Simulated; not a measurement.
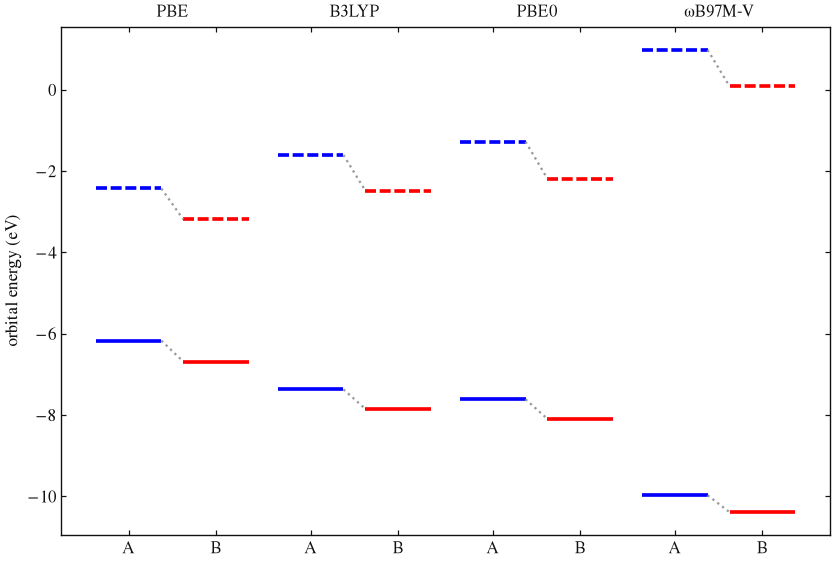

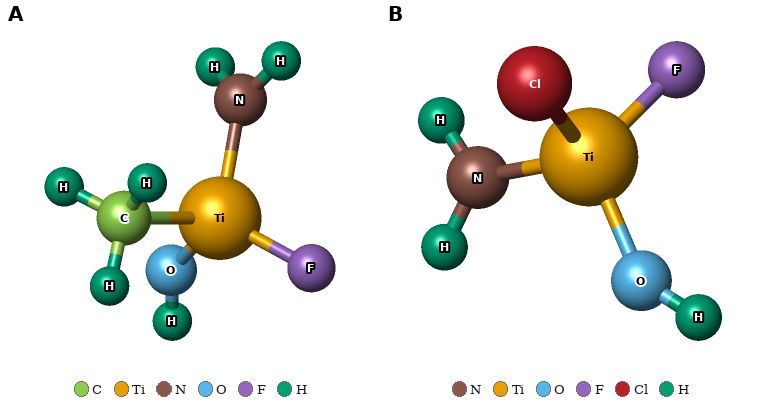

One change: A, CH₆FNOTi (SMILES [CH3][Ti@]([NH2])([OH])[F]), becomes B, TiNH₃OClF (SMILES [NH2][Ti@@]([OH])([F])[Cl]). CH₃ on Ti is replaced by Cl. HOMO (solid) and LUMO (dashed) computed in def2-TZVPP at PBE0-D4/def2-TZVP geometries, both minima by their frequencies, gas phase. Empty levels above zero depend strongly on the basis.

> What does the change do to HOMO and LUMO?

PBE: the HOMO falls by 0.51 eV, the LUMO falls by 0.76 eV, and the separation goes from 3.74 to 3.50 eV. B3LYP: the HOMO falls by 0.48 eV, the LUMO falls by 0.88 eV, and the separation goes from 5.77 to 5.37 eV. PBE0: the HOMO falls by 0.48 eV, the LUMO falls by 0.91 eV, and the separation goes from 6.33 to 5.91 eV. ωB97M-V: the HOMO falls by 0.42 eV, the LUMO falls by 0.89 eV, and the separation goes from 10.95 to 10.47 eV.

> Do the functionals agree on the effect?

They agree on the direction for both levels; the HOMO shift lies between −0.51 and −0.42 eV and the LUMO shift between −0.91 and −0.76 eV, while the separations themselves differ by up to 7.2 eV between functionals.
